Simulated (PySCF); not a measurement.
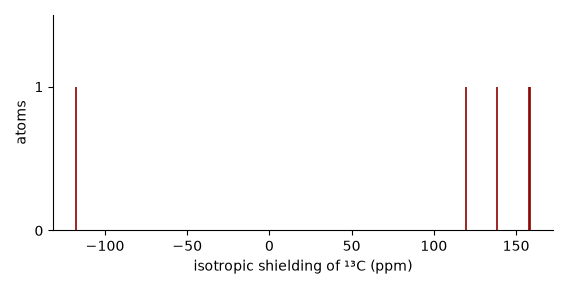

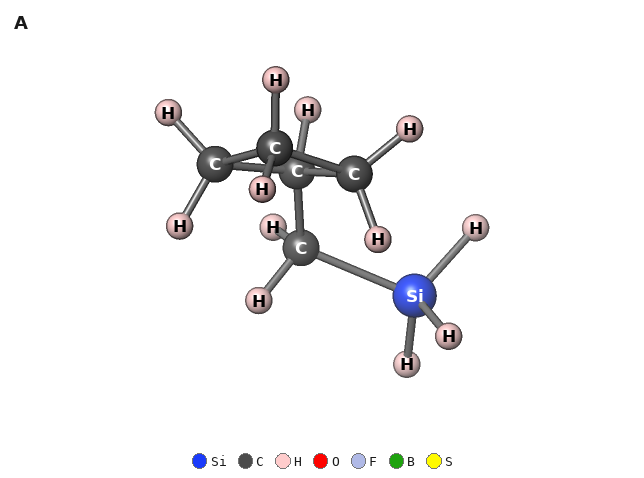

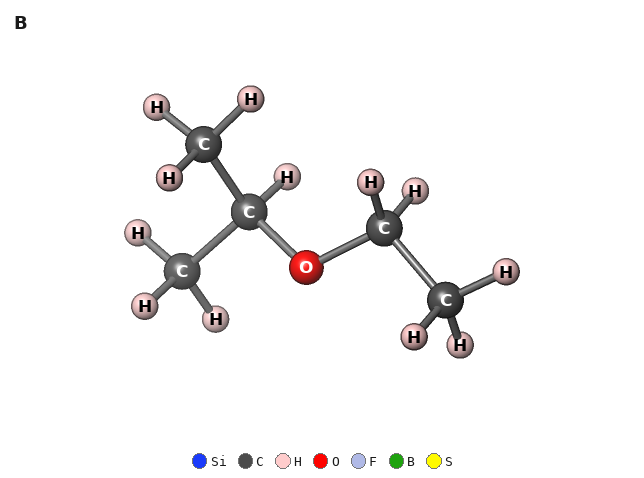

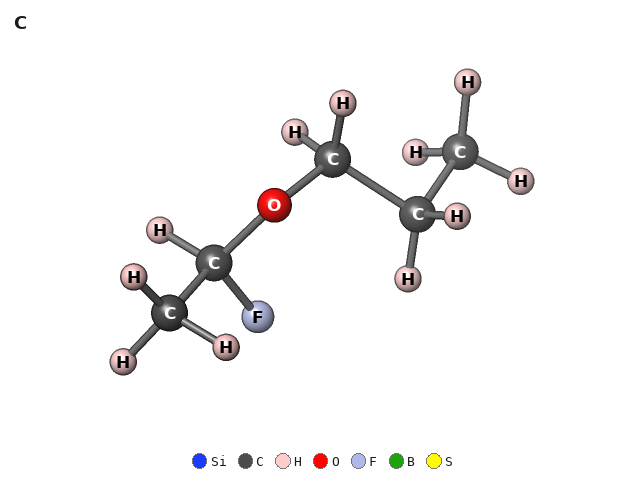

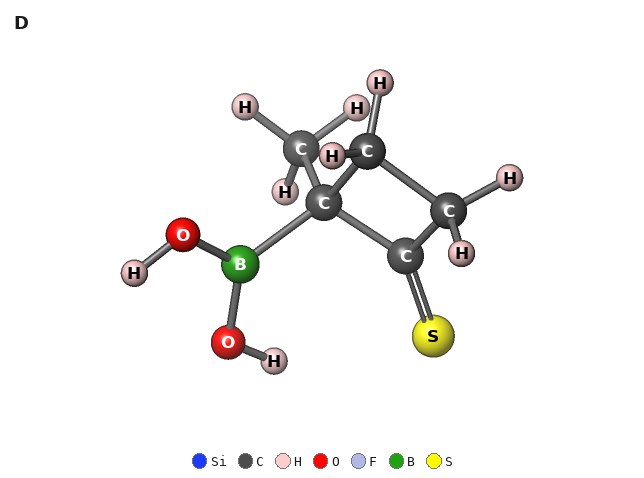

The sticks are computed shieldings of one of the molecules, for one fixed geometry (GFN2-xTB) with near-equal lines merged to their mean. Low shielding means a high chemical shift. Method: GIAO PBE0/pcSseg-1 NMR shielding, non-relativistic, gas phase (PySCF 2.14.0).

Match the spectrum to a structure.

D, `C[C@]1(B(O)O)CCC1=S`. Its 5 C atoms give lines at −117.7, 119.5, 138.1, 157.7, 158.4 ppm.

The geometry is semi-empirical. Around B such bond lengths and angles can be off by a tenth of an ångström or more and by several degrees, and values that hang on the shape move with them.

Cost: 4 timed runs behind this (PBE0/pcSseg-1 NMR shielding; inputs of 18 atoms) needed 17 to 54 s of wall time each, on one thread of various Arm Neoverse and Intel Xeon processors. The hosts were shared with other jobs, which can slow a run.
